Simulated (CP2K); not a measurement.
# CH6ClNSi (SMILES C[SiH](N)Cl) at PM6

Aim: the energy change on altering one bond length of CH6ClNSi at PM6, from 2 runs. 

The results are computed with CP2K 2026.2.

2 further runs of the same task are left out: 2 that didn't finish.

**1. The structure to begin with**

CH6ClNSi: 10 atoms, total charge 0, spin state singlet. SMILES: `C[SiH](N)Cl`. The coordinates come from a PBE0-D4/def2-TZVP relaxation. This is one conformer, not always the lowest.

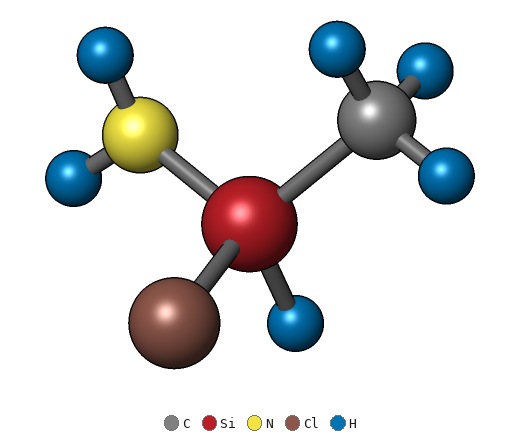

The structure, seen from a chosen angle (carbon grey, silicon red, nitrogen yellow, chlorine brown, hydrogen blue).

**2. The energy at PM6**

mol.inp

```
&GLOBAL
  PROJECT_NAME mol
  RUN_TYPE ENERGY
  PRINT_LEVEL MEDIUM
&END GLOBAL

&FORCE_EVAL
  METHOD Quickstep
  &DFT
    &QS
      METHOD PM6
      EPS_DEFAULT 1.0E-10
      &SE
        &COULOMB
          CUTOFF [angstrom] 50
          RC_RANGE [angstrom] 0
        &END COULOMB
        &EXCHANGE
          CUTOFF [angstrom] 50
          RC_RANGE [angstrom] 0
        &END EXCHANGE
      &END SE
    &END QS
    &POISSON
      PERIODIC NONE
      POISSON_SOLVER ANALYTIC
    &END POISSON
    ! self-consistent field
    &SCF
      SCF_GUESS ATOMIC
      EPS_SCF 1.0E-07
      MAX_SCF 100
      ADDED_MOS 4
      &DIAGONALIZATION
        ALGORITHM STANDARD
      &END DIAGONALIZATION
      &MIXING
        METHOD DIRECT_P_MIXING
        ALPHA 0.4
      &END MIXING
    &END SCF
    ! extra output
    &PRINT
      &MOMENTS
        PERIODIC F
        REFERENCE COM
        MAX_MOMENT 1
      &END MOMENTS
      &MO ON
        ENERGIES T
        OCCUPATION_NUMBERS T
        NDIGITS 6
        &EACH
          QS_SCF 0
        &END EACH
        ADD_LAST NUMERIC
      &END MO
      &HIRSHFELD OFF
      &END HIRSHFELD
    &END PRINT
  &END DFT
  ! atoms, cell and kinds
  &SUBSYS
    &CELL
      ABC 19.6 19.4 19.4
      PERIODIC NONE
    &END CELL
    &COORD
      UNIT bohr
      C     -1.7466739     1.8147040    -0.8118263
      Si    -0.1050688    -1.2048894    -0.1387059
      N      2.2691831    -0.7165841     1.9857242
      Cl     1.1241981    -2.6314436    -3.5919914
      H     -3.2503289     1.5297333    -2.1951059
      H     -2.5690827     2.5883579     0.9165172
      H     -0.4287789     3.2017630    -1.5900156
      H     -1.7697285    -3.1926923     0.9119818
      H      3.4912690     0.7230092     1.7340127
      H      3.1420476    -2.2085229     2.7850784
    &END COORD
    &TOPOLOGY
      &CENTER_COORDINATES
      &END CENTER_COORDINATES
    &END TOPOLOGY
  &END SUBSYS
&END FORCE_EVAL
```

Started as:

```
OMP_NUM_THREADS=1 cp2k.psmp -i mol.inp > mol.out 2>&1
```

Standard output, cut to the lines that bear on the results:

```text
CP2K| version string:                                       CP2K version 2026.2
[...]
 GLOBAL| Method name                                                        CP2K
[...]
 GLOBAL| Run type                                                         ENERGY
[...]
                             - Atoms:                                         10
[...]
                             - Spherical basis functions:                     32
[...]
 Number of electrons:                                                         26
[...]
     1 P_Mix/Diag. 0.40E+00    0.0     0.67451927       -20.3922562819 -2.04E+01
[...]
    19 DIIS/Diag.  0.68E-07    0.0     0.00000008       -26.2319112112 -3.62E-13
  *** SCF run converged in    19 steps ***
  Core-core repulsion energy [eV]:                           1449.49891769524152
  Core Hamiltonian energy [eV]:                             -1143.10514661661023
  Two-electron integral energy [eV]:                        -2040.40075267412885
  Electronic energy [eV]:                                   -2163.30552295367443
  Total energy [eV]:                                         -713.80660525843314
  Atomic reference energy [eV]:                               710.79654902599475
  Heat of formation [kcal/mol]:                               -69.41355122447432
[...]
 SE_DIPOLE| Moment [Debye]         -1.00374742      -1.13496737      -1.73590028
 SE_DIPOLE| Derivative [a.u.]       0.00000000       0.00000000       0.00000000
 ENERGY| Total FORCE_EVAL ( QS ) energy [hartree]            -26.231911211176751
[...]
```

Run time: 0.24 s. Hardware: 1 thread of Arm Neoverse V2, shared host.

**3. The distorted shape**

gas.inp

```
&GLOBAL
  PROJECT gas
  RUN_TYPE ENERGY
  PRINT_LEVEL MEDIUM
&END GLOBAL

&FORCE_EVAL
  METHOD QS
  &DFT
    &QS
      METHOD PM6
      EPS_DEFAULT 1.0E-10
      &SE
        &COULOMB
          CUTOFF [angstrom] 50
          RC_RANGE [angstrom] 0
        &END COULOMB
        &EXCHANGE
          CUTOFF [angstrom] 50
          RC_RANGE [angstrom] 0
        &END EXCHANGE
      &END SE
    &END QS
    &POISSON
      PERIODIC NONE
      POISSON_SOLVER ANALYTIC
    &END POISSON
    &SCF
      SCF_GUESS ATOMIC
      EPS_SCF 1.0E-07
      MAX_SCF 100
      ADDED_MOS 4
      &DIAGONALIZATION
        ALGORITHM STANDARD
      &END DIAGONALIZATION
      &MIXING
        METHOD DIRECT_P_MIXING
        ALPHA 0.4
      &END MIXING
    &END SCF
    ! extra output
    &PRINT
      &MOMENTS
        PERIODIC F
        REFERENCE COM
        MAX_MOMENT 1
      &END MOMENTS
      &MO ON
        ENERGIES T
        OCCUPATION_NUMBERS T
        NDIGITS 6
        &EACH
          QS_SCF 0
        &END EACH
        ADD_LAST NUMERIC
      &END MO
      &HIRSHFELD OFF
      &END HIRSHFELD
    &END PRINT
  &END DFT
  &SUBSYS
    &CELL
      ABC 19.6 19.4 19.6
      PERIODIC NONE
    &END CELL
    &COORD
      UNIT bohr
      C     -1.9310866     2.0287136    -0.2937712
      Si    -0.2894815    -0.9908798     0.3793493
      N      2.0847704    -0.5025746     2.5037794
      Cl     1.1241981    -2.6314436    -3.5919914
      H     -3.4347416     1.7437429    -1.6770507
      H     -2.7534954     2.8023675     1.4345724
      H     -0.6131916     3.4157726    -1.0719604
      H     -1.9541412    -2.9786827     1.4300370
      H      3.3068563     0.9370188     2.2520679
      H      2.9576349    -1.9945133     3.3031336
    &END COORD
    &TOPOLOGY
      &CENTER_COORDINATES
      &END CENTER_COORDINATES
    &END TOPOLOGY
  &END SUBSYS
&END FORCE_EVAL
```

Started as:

```
OMP_NUM_THREADS=1 cp2k.psmp gas.inp > gas.out
```

Standard output, cut to the lines that bear on the results:

```text
CP2K| version string:                                       CP2K version 2026.2
[...]
 GLOBAL| Method name                                                        CP2K
[...]
 GLOBAL| Run type                                                         ENERGY
[...]
                             - Atoms:                                         10
[...]
                             - Spherical basis functions:                     32
[...]
 Number of electrons:                                                         26
[...]
     1 P_Mix/Diag. 0.40E+00    0.0     0.67579963       -20.4632554124 -2.05E+01
[...]
    19 DIIS/Diag.  0.53E-07    0.0     0.00000005       -26.2115216573 -1.49E-13
  *** SCF run converged in    19 steps ***
  Core-core repulsion energy [eV]:                           1408.33836737036154
  Core Hamiltonian energy [eV]:                             -1145.87363542507410
  Two-electron integral energy [eV]:                        -1951.43301845302153
  Electronic energy [eV]:                                   -2121.59014465158498
  Total energy [eV]:                                         -713.25177728122321
  Atomic reference energy [eV]:                               710.79654902599475
  Heat of formation [kcal/mol]:                               -56.61891310383296
[...]
 SE_DIPOLE| Moment [Debye]         -0.23619720      -1.95521947      -3.58693008
 SE_DIPOLE| Derivative [a.u.]       0.00000000       0.00000000       0.00000000
 ENERGY| Total FORCE_EVAL ( QS ) energy [hartree]            -26.211521657299791
[...]
```

It took 0.22 s on 1 thread of Arm Neoverse V2, shared host.

**4. Results**

At PM6:

| quantity | value |
| --- | --- |
| first shape: total energy | -26.23191 Eh |
| first shape: dipole moment | 2.30 D |
| first shape: HOMO energy | -10.31 eV |
| first shape: LUMO energy | 0.51 eV |
| first shape: HOMO–LUMO gap | 10.82 eV |
| first shape: heat of formation | -69.4 kcal/mol |
| distorted shape: total energy | -26.21152 Eh |
| distorted shape: dipole moment | 4.09 D |
| distorted shape: HOMO energy | -10.24 eV |
| distorted shape: LUMO energy | 0.01 eV |
| distorted shape: HOMO–LUMO gap | 10.25 eV |
| distorted shape: heat of formation | -56.6 kcal/mol |
| energy change with the Si2–Cl4 bond stretched from 2.081 to 2.394 Å | 0.555 eV |

What this shows: With the Si2–Cl4 bond stretched from 2.081 to 2.394 Å the energy rises by 0.55 eV (53.5 kJ/mol). The first shape isn't relaxed at this level, so the change isn't measured from a minimum.
